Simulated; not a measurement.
# Calculations on BCNCl₂

Part 1: Relaxation

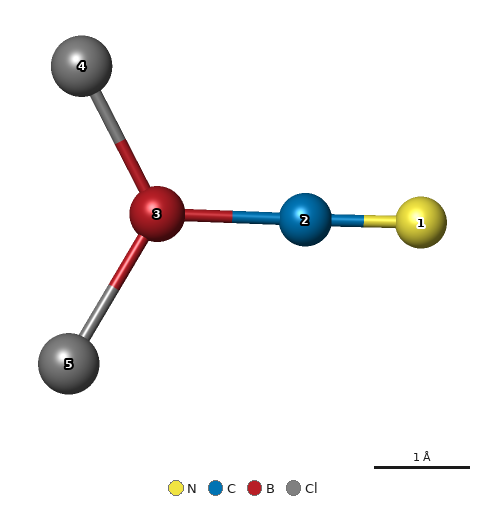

This is the input geometry for a relaxation of BCNCl2 (coarse preliminary run). A ball-and-stick model, seen face on.

These are results of RKS PBE-D4/def2-SVP, not measurements.

Input
```yaml
crystal:
  periodic: [false, false, false]
  atoms:
    - {symbol: N, position_ang: [1.485400, -1.080900, 1.333200]}
    - {symbol: C, position_ang: [0.674200, -0.498400, 0.634500]}
    - {symbol: B, position_ang: [-0.360900, 0.222300, -0.287800]}
    - {symbol: Cl, position_ang: [-1.710200, -0.683300, -0.939900]}
    - {symbol: Cl, position_ang: [-0.038700, 1.966700, -0.781400]}
basis:
  gaussian: {orbitals: def2-SVP}
hamiltonian: {xc: pbe, dispersion: d4}
relax: {f_tol: 0.03, max_steps: 250}
```

> Where does the relaxation end?

The largest move after the best rigid fit is that of Cl5, 0.087 Å. By element the largest moves are Cl 0.087 Å, N 0.064 Å, B 0.048 Å, C 0.025 Å. Near-neighbour distances that change, for instance: B3–Cl5 1.841 → 1.745 Å, N1–C2 1.219 → 1.174 Å, C2–B3 1.563 → 1.539 Å, B3–Cl4 1.751 → 1.745 Å. The optimiser took 8 steps. The run took of the order of 11 core-seconds on a shared host.

The structure at the end:

```xyz
5

N     1.4416   -1.0374    1.3173
C     0.6784   -0.4921    0.6108
B    -0.3214    0.2220   -0.3151
Cl   -1.7014   -0.6593   -0.9183
Cl   -0.0474    1.8932   -0.7362
```

The end point in the same view:

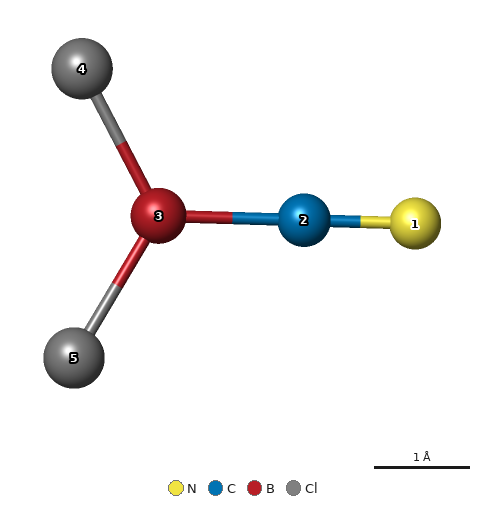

Part 2: Relaxation

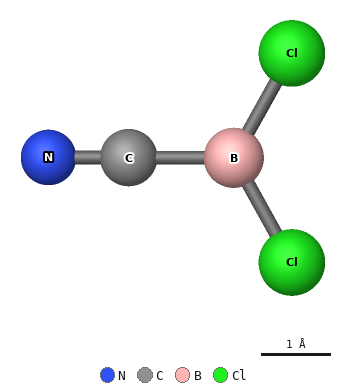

Starting structure of BCNCl2. The picture is a ball-and-stick view, seen face on.

Computed with an electronic-structure code, RKS PBE0-D4/def2-TZVP.

The input:
```yaml
crystal:
  periodic: [false, false, false]
  atoms:
    - {symbol: N, position_ang: [1.442341, -1.037518, 1.316439]}
    - {symbol: C, position_ang: [0.678761, -0.492181, 0.610425]}
    - {symbol: B, position_ang: [-0.321581, 0.222072, -0.314879]}
    - {symbol: Cl, position_ang: [-1.697500, -0.661602, -0.924032]}
    - {symbol: Cl, position_ang: [-0.052221, 1.895629, -0.729353]}
basis:
  gaussian: {orbitals: def2-TZVP}
hamiltonian: {xc: pbe0, dispersion: d4}
relax: {f_tol: 0.005, max_steps: 200}
```

Where does the relaxation end?

After 4 accepted moves (5 points after the start) the energy has fallen by 0.040 eV. Largest force component: 1.7 eV/Å at the start, 0.0017 eV/Å at the end. The line search rejected the trial step at point 4 of the run, counted from 0. The largest move after the best rigid fit is that of N1, 0.028 Å. By element the largest moves are N 0.028 Å, Cl 0.020 Å, C 0.005 Å, B 0.002 Å. Some distances before and after: N1–C2 1.174 → 1.151 Å, B3–Cl4 1.745 → 1.727 Å, C2–B3 1.539 → 1.531 Å.

History of the run:

| step | E − E(0), eV | largest force component, eV/Å | note |
| --- | --- | --- | --- |
| 0 | 0.0000 | 1.6980 |  |
| 1 | -0.0382 | 0.2318 |  |
| 2 | -0.0391 | 0.1502 |  |
| 3 | -0.0391 | 0.1233 |  |
| 4 | -0.0326 | 0.2814 | rejected |
| 5 | -0.0404 | 0.0017 |  |

Final geometry:

```xyz
5

N     1.4243   -1.0245    1.2992
C     0.6750   -0.4896    0.6076
B    -0.3202    0.2210   -0.3132
Cl   -1.6803   -0.6579   -0.9141
Cl   -0.0491    1.8774   -0.7210
```

Part 3: Scan

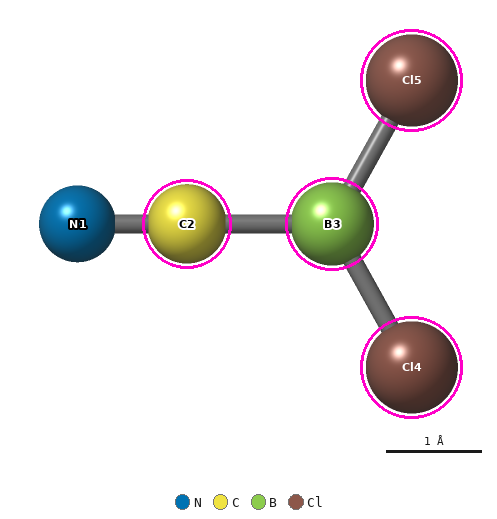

Energy scan for BCNCl2, in which the B3–Cl4 distance and the Cl5–B3–C2 angle are varied on a grid, with the rest of the molecule carried along rigidly. The picture shows the minimum geometry. The ringed atoms are those of the scanned coordinate. A ball-and-stick model, seen face on.

Level of theory: PBE-D4 (def2-TZVPP), on geometries moved rigidly from the minimum at PBE0-D4/def2-TZVP. Energies are counted from the PBE0-D4/def2-TZVP minimum geometry at the same level.

Input file:
```yaml
crystal:
  periodic: [false, false, false]
  atoms:
    - {symbol: N, position_ang: [1.424464, -1.024590, 1.299042]}
    - {symbol: C, position_ang: [0.675107, -0.489614, 0.607511]}
    - {symbol: B, position_ang: [-0.320211, 0.221000, -0.313158]}
    - {symbol: Cl, position_ang: [-1.680417, -0.657815, -0.913950]}
    - {symbol: Cl, position_ang: [-0.049143, 1.877420, -0.720845]}
basis:
  gaussian: {orbitals: def2-TZVPP}
hamiltonian: {xc: pbe, dispersion: d4}
```

What energies does the calculation give on a grid with rows 1.520, 1.668, 1.885, 2.138, 2.418 and columns 95.0, 107.0, 119.0, 131.0, 143.0 (B3–Cl4 distance (Å); Cl5–B3–C2 angle (°))?

Rows: B3–Cl4 distance (Å); columns: Cl5–B3–C2 angle (°); values in kJ/mol.

```
        95.0  107.0  119.0  131.0  143.0
1.520  141.2   90.7   81.1  112.3  198.3
1.668   75.2   21.6    6.5   28.1   97.0
1.885   97.1   40.1   18.7   28.9   77.2
2.138  184.5  125.0   98.3   98.8  128.8
2.418  290.4  229.5  199.0  192.1  208.1
```

In pairs of (B3–Cl4 distance (Å); Cl5–B3–C2 angle (°)): the lowest computed point lies at (1.668, 119.0) (6.5 kJ/mol), the highest at (2.418, 95.0) (290.4 kJ/mol).  Over the ranges scanned the energy rises more along the first axis, the B3–Cl4 distance.

As a map, interpolated between the computed points (dots):

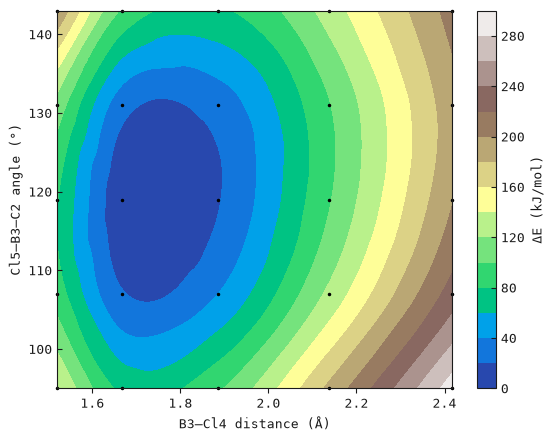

Part 4: Energy map

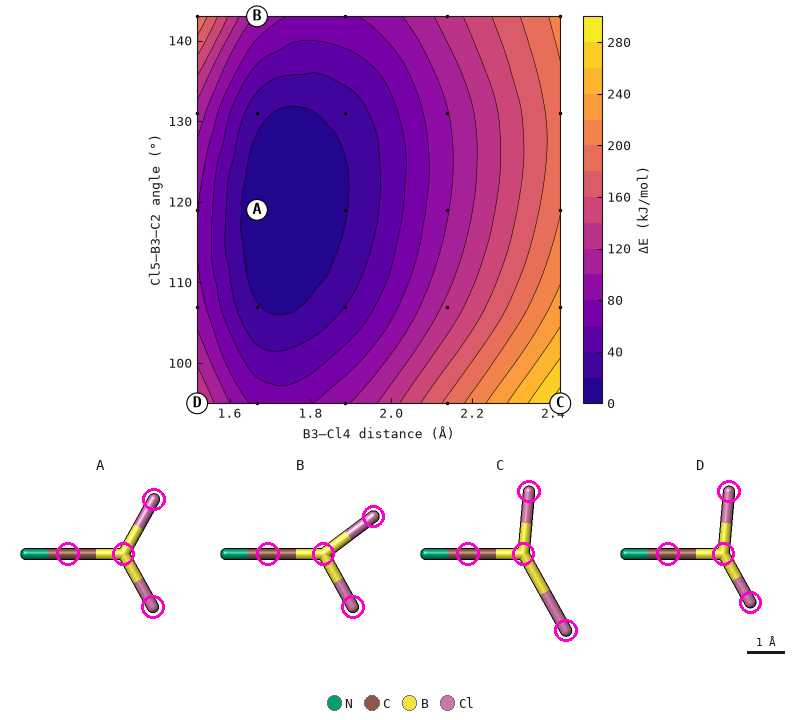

BCNCl2: one B–Cl bond length and one Cl–B–C angle are varied on a grid, with the rest of the molecule carried along rigidly. The map is interpolated between the computed points (dots). The lettered frames are marked on it. The picture is a stick view, seen face on. The ringed atoms are those of the scanned coordinates.

Single-point energies from the program with PBE-D4 in the def2-TZVPP basis, on geometries moved rigidly from the minimum at PBE0-D4/def2-TZVP. Energies are counted from the PBE0-D4/def2-TZVP minimum geometry at the same level.

> What does the map show?

In pairs of (B3–Cl4 distance (Å); Cl5–B3–C2 angle (°)): the lowest computed point lies at (1.668, 119.0) (6.5 kJ/mol), the highest at (2.418, 95.0) (290.4 kJ/mol).  Over the ranges scanned the energy rises more along the first axis, one B–Cl bond length. The frames lie at A (1.668, 119.0): 6.5 kJ/mol, B (1.668, 143.0): 97.0 kJ/mol, C (2.418, 95.0): 290.4 kJ/mol, D (1.520, 95.0): 141.2 kJ/mol.
